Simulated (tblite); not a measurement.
## Run report: CH₅AlN (charge −1), molecular dynamics (part 1 of 2)

- system: CH₅AlN, charge −1
- method: GFN2-xTB, R-SCC, ALPB solvent aniline (tblite 0.8.0)

A bond length was changed on purpose from its optimised value.

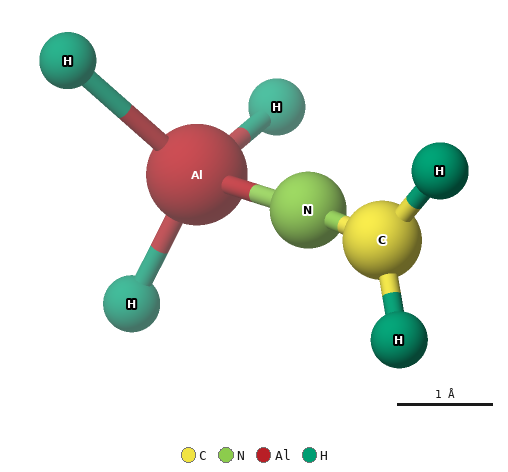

Figure 1. The starting structure (ball-and-stick view, seen at a tilt). Sticks mark near contacts.

Input (calc.py)
```python
import json
import numpy as np
from ase import Atoms
from ase.units import Bohr
from tblite.ase import TBLite
from ase.units import Debye
from ase import units
from ase.md.velocitydistribution import MaxwellBoltzmannDistribution, Stationary, ZeroRotation
from ase.md.langevin import Langevin

atoms = Atoms(["C", "N", "Al", "H", "H", "H", "H", "H"], positions=Bohr * np.array([
    [-1.515164, 1.778648, -2.278518],
    [-0.395368, 0.572833, -0.629902],
    [1.180002, -1.385717, 1.767196],
    [-2.654498, 0.903705, -3.815092],
    [-1.503013, 3.878946, -2.402881],
    [0.018784, -0.623912, 4.491841],
    [0.696459, -4.354496, 1.213450],
    [4.772099, -0.646717, 1.631200],
]))
start = atoms.get_positions()

atoms.calc = TBLite(
    method="GFN2-xTB",
    charge=-1,
    solvation=("alpb", "aniline"),
    verbosity=0,
)
MaxwellBoltzmannDistribution(atoms, temperature_K=600, rng=np.random.default_rng(818))
Stationary(atoms)
ZeroRotation(atoms)
dyn = Langevin(atoms, timestep=0.5 * units.fs, temperature_K=300, friction=0.002 / units.fs, fixcm=False, rng=np.random.default_rng(818), trajectory="md.traj", logfile="-", loginterval=10)
dyn.run(400)
print(f"Potential energy: {atoms.get_potential_energy():.6f} eV")
print(f"Dipole: {np.linalg.norm(atoms.get_dipole_moment()) / Debye:.4f} D")
print("Charges:", np.round(atoms.get_charges(), 4))
print("Final positions (angstrom):")
for a in atoms:
    print(f"{a.symbol:<2} {a.x:12.6f} {a.y:12.6f} {a.z:12.6f}")
json.dump(dict(energy=atoms.get_potential_energy(), forces=atoms.get_forces().tolist(), dipole=atoms.get_dipole_moment().tolist(), charges=atoms.get_charges().tolist(),
               symbols=atoms.get_chemical_symbols(), start=start.tolist(), final=atoms.positions.tolist()), open("results.json", "w"))
```

Launch command:
```bash
python calc.py
```

Output
```
Time[ps]      Etot[eV]     Epot[eV]     Ekin[eV]    T[K]
0.0000        -243.6326    -244.1848       0.5522   534.0
0.0050        -243.5692    -243.9223       0.3531   341.5
0.0100        -243.5185    -243.8331       0.3146   304.2
0.0150        -243.5110    -243.8101       0.2991   289.3
0.0200        -243.5375    -244.1778       0.6403   619.2
0.0250        -243.5229    -243.9553       0.4324   418.2
0.0300        -243.5201    -243.8048       0.2847   275.3
0.0350        -243.5071    -243.9517       0.4446   429.9
0.0400        -243.5268    -243.9505       0.4237   409.7
0.0450        -243.4985    -243.9781       0.4796   463.8
0.0500        -243.5198    -244.0073       0.4874   471.4
0.0550        -243.5289    -243.9311       0.4022   389.0
0.0600        -243.5669    -243.7786       0.2118   204.8
0.0650        -243.5703    -243.8351       0.2648   256.0
0.0700        -243.5927    -243.9529       0.3602   348.3
0.0750        -243.5740    -244.0102       0.4362   421.9
0.0800        -243.6074    -243.9018       0.2944   284.7
0.0850        -243.5924    -244.0901       0.4977   481.2
0.0900        -243.6366    -243.8566       0.2200   212.8
0.0950        -243.6411    -243.9331       0.2920   282.3
0.1000        -243.6574    -244.0676       0.4101   396.6
0.1050        -243.6389    -244.0679       0.4290   414.9
0.1100        -243.6009    -243.7922       0.1913   185.0
0.1150        -243.6352    -243.9812       0.3460   334.6
0.1200        -243.6357    -244.0758       0.4402   425.7
0.1250        -243.6367    -244.0024       0.3657   353.7
0.1300        -243.6178    -243.9664       0.3486   337.1
0.1350        -243.6080    -244.1537       0.5457   527.8
0.1400        -243.5877    -243.8350       0.2473   239.1
0.1450        -243.6083    -244.0326       0.4243   410.3
0.1500        -243.6074    -244.0656       0.4582   443.1
0.1550        -243.6148    -243.9259       0.3111   300.8
0.1600        -243.6375    -244.0000       0.3624   350.5
0.1650        -243.6487    -243.9597       0.3111   300.8
0.1700        -243.6937    -244.1248       0.4311   416.9
0.1750        -243.7123    -244.0216       0.3092   299.0
0.1800        -243.7370    -244.0923       0.3552   343.5
0.1850        -243.7322    -244.0646       0.3324   321.4
0.1900        -243.7511    -244.0416       0.2906   281.0
0.1950        -243.7526    -244.0359       0.2833   274.0
0.2000        -243.7343    -243.9029       0.1686   163.0
Potential energy: -243.902943 eV
Dipole: 7.3295 D
Charges: [ 0.0809 -0.3124  0.3019  0.0042 -0.0418 -0.3842 -0.334  -0.3147]
Final positions (angstrom):
C     -0.691657     0.988096    -1.424025
N     -0.392459     0.298094    -0.433905
Al     0.757190    -0.732230     0.528365
H     -1.522116     0.618990    -2.068687
H     -0.428254     2.158662    -1.624661
H      0.528101    -0.930227     2.152739
H      0.723772    -2.184048    -0.135805
H      2.194862    -0.294093     0.660548
```

Trajectory as extended XYZ (Å, eV, eV/Å), 41 frames, from step=0 to step=400
```
8
Properties=species:S:1:pos:R:3:forces:R:3 step=0 time_fs=0.0 energy=-244.18483 temperature=534.0
C    -0.8018    0.9412   -1.2057   -0.2750   0.3665  -0.4405
N    -0.2092    0.3031   -0.3333    0.3759  -0.3823   0.4266
Al    0.6244   -0.7333    0.9352   -0.0855   0.3208  -0.3609
H    -1.4047    0.4782   -2.0189    0.1242  -0.0140   0.1670
H    -0.7954    2.0526   -1.2715    0.0387  -0.1807   0.0845
H     0.0099   -0.3302    2.3770    0.1931  -0.0226   0.0129
H     0.3685   -2.3043    0.6421    0.1758   0.0687   0.0468
H     2.5253   -0.3422    0.8632   -0.5473  -0.1565   0.0636
8
Properties=species:S:1:pos:R:3:forces:R:3 step=10 time_fs=5.0 energy=-243.92231 temperature=341.5
C    -0.8411    0.9385   -1.1789    0.8474   1.8978  -1.9689
N    -0.2002    0.3121   -0.3572    0.7794  -1.3155   1.7164
Al    0.6287   -0.7419    0.9308    0.1276   0.8613   0.0613
H    -1.3325    0.4398   -2.0526   -0.2943   0.5769   0.4807
H    -0.6038    2.1154   -1.3141   -0.9791  -1.5442   0.0818
H     0.0596   -0.1530    2.4325    0.0297  -0.4319  -0.3720
H     0.3893   -2.3271    0.5840    0.0978   0.2620   0.2127
H     2.4096   -0.3211    1.0663   -0.6086  -0.3064  -0.2119
8
Properties=species:S:1:pos:R:3:forces:R:3 step=20 time_fs=10.0 energy=-243.83311 temperature=304.2
C    -0.8616    0.9637   -1.1800    1.7043  -2.7531   0.7291
N    -0.1736    0.3021   -0.3593   -0.4427  -0.2531   0.2338
Al    0.6337   -0.7438    0.9279   -0.2304   1.0882   0.0687
H    -1.3573    0.4830   -1.9954   -1.0879  -0.4696  -0.5045
H    -0.6004    1.9336   -1.3446    0.0882   3.1497  -0.2664
H     0.1214   -0.0448    2.4073   -0.4132  -0.4727  -0.0976
H     0.4398   -2.2946    0.5728   -0.0745  -0.1071   0.2051
H     2.1600   -0.3708    1.2199    0.4561  -0.1823  -0.3683
8
Properties=species:S:1:pos:R:3:forces:R:3 step=30 time_fs=15.0 energy=-243.81015 temperature=289.3
C    -0.8449    0.9614   -1.1784    1.2525  -0.4331  -0.0786
N    -0.1512    0.2900   -0.3589   -1.4787   1.3451  -1.6673
Al    0.6354   -0.7405    0.9236   -1.1375   0.6497   0.1665
H    -1.5636    0.4784   -1.9580    0.7054   0.6593   1.1312
H    -0.6586    2.1139   -1.3907   -0.4200  -1.6592   0.4814
H     0.0932   -0.0291    2.3668   -0.5923  -0.3318   0.0406
H     0.4636   -2.2741    0.6081   -0.2379  -0.3827   0.0451
H     2.0357   -0.4642    1.2908    1.9085   0.1528  -0.1189
8
Properties=species:S:1:pos:R:3:forces:R:3 step=40 time_fs=20.0 energy=-244.17784 temperature=619.2
C    -0.8086    0.9495   -1.1794   -0.9480   1.1170  -0.2575
N    -0.1506    0.2928   -0.3800    0.9106  -0.4638   0.4067
Al    0.6310   -0.7305    0.9193    0.1597   0.3756   0.4919
H    -1.6610    0.5692   -1.7358   -0.3401  -0.6045  -0.4093
H    -0.7710    2.0575   -1.3562    0.6094  -0.2322   0.2645
H    -0.0758   -0.0930    2.3221   -0.0964  -0.2839  -0.1546
H     0.4218   -2.3188    0.6634   -0.1120   0.0765   0.0204
H     2.2534   -0.5293    1.3074   -0.1831   0.0153  -0.3620
8
Properties=species:S:1:pos:R:3:forces:R:3 step=50 time_fs=25.0 energy=-243.95532 temperature=418.2
C    -0.7905    0.9508   -1.1847   -2.7692   0.1272   0.0116
N    -0.1380    0.2903   -0.3946    1.7677  -1.1109   0.8483
Al    0.6286   -0.7170    0.9209   -0.0275  -0.2313   0.3254
H    -1.7893    0.5518   -1.5626    0.7157   0.0709  -0.3943
H    -0.7659    2.0229   -1.2768    0.5966   0.7611  -0.4164
H    -0.2804   -0.2078    2.2417    0.3455  -0.0731  -0.1199
H     0.3561   -2.3470    0.7241    0.1070   0.3529  -0.0460
H     2.4700   -0.5736    1.2604   -0.7359   0.1033  -0.2087
8
Properties=species:S:1:pos:R:3:forces:R:3 step=60 time_fs=30.0 energy=-243.80483 temperature=275.3
C    -0.8185    0.9550   -1.1832    0.5525   0.5477   2.1439
N    -0.1022    0.2721   -0.3975   -0.4390   0.9217  -1.5228
Al    0.6283   -0.7069    0.9263   -0.0617  -0.5829   0.0835
H    -1.7930    0.5281   -1.4959    0.4843   0.5723  -0.4962
H    -0.6304    2.1334   -1.2779   -0.4150  -1.9257  -0.3533
H    -0.4101   -0.3262    2.1244    0.3999   0.2468   0.2892
H     0.3152   -2.3048    0.7621    0.2390   0.0640  -0.1477
H     2.5172   -0.5955    1.1777   -0.7601   0.1560   0.0034
8
Properties=species:S:1:pos:R:3:forces:R:3 step=70 time_fs=35.0 energy=-243.95167 temperature=429.9
C    -0.8353    0.9625   -1.1458    1.2299  -2.2310   1.6062
N    -0.0721    0.2639   -0.4223   -0.6538   0.3304  -0.7324
Al    0.6277   -0.7004    0.9331    0.0720  -0.3269  -0.3572
H    -1.7485    0.5825   -1.5591   -0.6544  -0.2194  -0.3500
H    -0.5418    1.9284   -1.3609    0.2378   2.2910  -0.7374
H    -0.4555   -0.3804    2.0693    0.2483   0.4343   0.5936
H     0.3131   -2.2493    0.7695    0.2097  -0.4594  -0.1854
H     2.3856   -0.5684    1.0903   -0.6895   0.1810   0.1626
8
Properties=species:S:1:pos:R:3:forces:R:3 step=80 time_fs=40.0 energy=-243.95051 temperature=409.7
C    -0.8265    0.9454   -1.0857   -0.8274   1.6798  -3.0946
N    -0.0482    0.2638   -0.4590    0.4441  -0.9682   1.0120
Al    0.6243   -0.6972    0.9375   -1.1785  -0.4735  -0.2977
H    -1.8079    0.6093   -1.6670    1.0939   0.2691   1.1845
H    -0.4714    1.9794   -1.5350   -0.7213  -0.8108   0.7126
H    -0.4139   -0.3362    2.1529    0.2590   0.2382   0.2497
H     0.3512   -2.2829    0.7337    0.0829  -0.2341  -0.0721
H     2.1252   -0.4783    1.0305    0.8472   0.2996   0.3056
8
Properties=species:S:1:pos:R:3:forces:R:3 step=90 time_fs=45.0 energy=-243.97805 temperature=463.8
C    -0.8284    0.9519   -1.0767    1.6683   1.8259  -1.5063
N    -0.0188    0.2522   -0.4825    0.3007  -0.5814   0.9575
Al    0.6059   -0.7006    0.9381   -1.2152  -0.3870  -0.1943
H    -1.6982    0.6639   -1.5595   -2.2397  -1.0376  -0.3557
H    -0.5267    1.9457   -1.5759    0.0678  -0.1421   0.8216
H    -0.3126   -0.2265    2.3044    0.2035  -0.1309  -0.1961
H     0.3899   -2.3641    0.6699    0.0600   0.2779   0.1683
H     2.0518   -0.3208    1.0562    1.1546   0.1751   0.3049
8
Properties=species:S:1:pos:R:3:forces:R:3 step=100 time_fs=50.0 energy=-244.00726 temperature=471.4
C    -0.8116    0.9787   -1.0980   -0.3261  -3.0958   0.5200
N     0.0166    0.2363   -0.4936   -1.5767   1.2658  -0.8543
Al    0.5743   -0.7068    0.9330    0.6820   0.1781   0.3828
H    -1.8645    0.5700   -1.4408    1.2595   0.6560   0.5074
H    -0.5695    1.9265   -1.4800    0.2664   1.3206  -0.3685
H    -0.1769   -0.1379    2.4120    0.0520  -0.3923  -0.5039
H     0.4248   -2.3838    0.6331    0.0703   0.5243   0.3340
H     2.2118   -0.1278    1.1409   -0.4274  -0.4567  -0.0174
8
Properties=species:S:1:pos:R:3:forces:R:3 step=110 time_fs=55.0 energy=-243.93109 temperature=389.0
C    -0.7939    0.9636   -1.1111   -0.2467   0.1426   0.6301
N     0.0330    0.2338   -0.5197   -0.6578   0.7381  -0.5489
Al    0.5533   -0.7099    0.9269    0.8762   0.6399   0.3985
H    -1.8543    0.5782   -1.2603    0.7805   0.7374  -0.3342
H    -0.5785    2.0689   -1.4149   -0.2962  -1.5272   0.1809
H    -0.0232   -0.1377    2.3988   -0.2525  -0.3576  -0.4064
H     0.4707   -2.2870    0.6731   -0.0019   0.0268   0.2152
H     2.3068   -0.0305    1.2062   -0.2016  -0.4001  -0.1352
8
Properties=species:S:1:pos:R:3:forces:R:3 step=120 time_fs=60.0 energy=-243.77865 temperature=204.8
C    -0.7790    0.9464   -1.1156   -1.2143   0.8696   0.4533
N     0.0393    0.2409   -0.5531    1.6542  -1.6144   1.1342
Al    0.5467   -0.7060    0.9227    1.0104   1.1021  -0.5230
H    -1.8100    0.6947   -1.1645   -1.4321  -0.6258  -0.5869
H    -0.6390    1.9729   -1.3400    0.6894   1.3172  -0.7601
H     0.0576   -0.2179    2.2925   -0.6611   0.1595   0.5198
H     0.5081   -2.2020    0.7578   -0.0231  -0.9731  -0.0742
H     2.3603   -0.0257    1.2323   -0.0234  -0.2351  -0.1631
8
Properties=species:S:1:pos:R:3:forces:R:3 step=130 time_fs=65.0 energy=-243.83512 temperature=256.0
C    -0.7908    0.9432   -1.1112   -1.7670   0.9962   0.4019
N     0.0621    0.2296   -0.5730   -0.4966  -0.2083  -0.0877
Al    0.5495   -0.6942    0.9137    1.1472  -0.1277  -0.1796
H    -1.9884    0.6980   -1.2018    2.0450   0.1476  -0.0847
H    -0.5896    2.0213   -1.3950   -0.0921  -0.8801  -0.1588
H    -0.0077   -0.2828    2.2867   -0.5604   0.2718   0.4093
H     0.5426   -2.2925    0.8328   -0.0353  -0.0311  -0.1351
H     2.3911   -0.0843    1.2167   -0.2408  -0.1684  -0.1652
8
Properties=species:S:1:pos:R:3:forces:R:3 step=140 time_fs=70.0 energy=-243.95286 temperature=348.3
C    -0.8287    0.9542   -1.0993    3.6716  -0.0004   0.7191
N     0.0784    0.2151   -0.5904   -1.7777   0.8121  -0.4155
Al    0.5615   -0.6850    0.9006    0.9125  -0.5111   0.6084
H    -1.8130    0.7085   -1.2666   -2.1881  -0.8215  -0.2174
H    -0.5421    1.9429   -1.4953   -0.0201   0.0583  -0.0160
H    -0.1882   -0.2992    2.3701    0.0317   0.0490  -0.5056
H     0.5672   -2.3993    0.8762   -0.0980   0.5356  -0.1202
H     2.3601   -0.1793    1.1452   -0.5318  -0.1222  -0.0528
8
Properties=species:S:1:pos:R:3:forces:R:3 step=150 time_fs=75.0 energy=-244.01019 temperature=421.9
C    -0.8263    0.9621   -1.0740    0.1296  -1.3249  -1.1611
N     0.0689    0.2138   -0.6087   -1.1267   0.3296   0.4229
Al    0.5828   -0.6813    0.8948    0.5372  -0.4789   0.3855
H    -1.8960    0.5834   -1.3623    1.2081   0.6928   0.6488
H    -0.4976    1.8748   -1.5889   -0.4918   0.3091   0.2121
H    -0.3726   -0.2949    2.3526    0.3129   0.0404  -0.5462
H     0.5722   -2.3766    0.8735   -0.1535   0.3726  -0.0938
H     2.2122   -0.2821    1.0596   -0.4157   0.0591   0.1318
8
Properties=species:S:1:pos:R:3:forces:R:3 step=160 time_fs=80.0 energy=-243.90176 temperature=284.7
C    -0.8139    0.9523   -1.0694   -1.5634   0.2079  -2.2785
N     0.0460    0.2145   -0.6198    0.8631  -0.8932   1.3763
Al    0.6097   -0.6837    0.8942   -1.8246  -0.3637  -0.3423
H    -1.8828    0.5672   -1.3483    0.8564   0.7101   0.5434
H    -0.5427    1.8905   -1.6254   -0.3565  -0.0663   0.5330
H    -0.4906   -0.2739    2.2111    0.3922   0.0732  -0.2535
H     0.5486   -2.2800    0.8424   -0.1827  -0.3535  -0.0485
H     2.0248   -0.3583    0.9917    1.8154   0.6855   0.4701
8
Properties=species:S:1:pos:R:3:forces:R:3 step=170 time_fs=85.0 energy=-244.09008 temperature=481.2
C    -0.8186    0.9473   -1.1059    0.9751   0.4145  -0.2127
N     0.0341    0.2045   -0.6119    0.6126  -0.2561   0.5252
Al    0.6234   -0.6873    0.8894   -0.5097   0.3150  -0.7021
H    -1.8131    0.6741   -1.2309   -2.2373  -0.7320  -0.1828
H    -0.6499    1.9241   -1.5697    0.6176   0.4825  -0.0030
H    -0.5095   -0.2209    2.0208    0.3361   0.1024   0.2052
H     0.4824   -2.2529    0.8033    0.0170  -0.4827   0.0059
H     2.1604   -0.3046    1.0155    0.1885   0.1564   0.3643
8
Properties=species:S:1:pos:R:3:forces:R:3 step=180 time_fs=90.0 energy=-243.85657 temperature=212.8
C    -0.8183    0.9456   -1.1493   -0.7114  -0.7682   1.4451
N     0.0299    0.1921   -0.5964   -1.4391   1.4008  -1.4129
Al    0.6333   -0.6908    0.8762    0.3437  -0.0692  -0.5174
H    -2.0158    0.6778   -1.1555    2.0265   0.3232  -0.3239
H    -0.6560    2.0079   -1.4986    0.1583  -0.9568   0.0837
H    -0.4526   -0.1647    1.9016    0.1201   0.1367   0.5941
H     0.4197   -2.3224    0.7646    0.2717   0.1849   0.0582
H     2.3825   -0.2092    1.1326   -0.7698  -0.2514   0.0730
8
Properties=species:S:1:pos:R:3:forces:R:3 step=190 time_fs=95.0 energy=-243.93308 temperature=282.3
C    -0.8315    0.9279   -1.1660    1.1535   0.1065   1.3467
N     0.0093    0.2006   -0.5977    0.0143  -0.3548  -0.3601
Al    0.6448   -0.6942    0.8567    0.1241   0.0268  -0.4197
H    -1.8707    0.7332   -1.1689   -1.2950  -0.6026  -0.4377
H    -0.5951    1.9441   -1.4353    0.3175   0.6925  -0.6071
H    -0.3710   -0.0962    1.9071    0.0184   0.0332   0.5513
H     0.4186   -2.3587    0.7569    0.3068   0.4149   0.0638
H     2.4359   -0.1612    1.2719   -0.6396  -0.3165  -0.1371
```

Cost: the tblite run behind this (8 atoms in its input) took 1.4 s (wall time) on one thread of Arm Neoverse V2. The host was shared with other jobs.
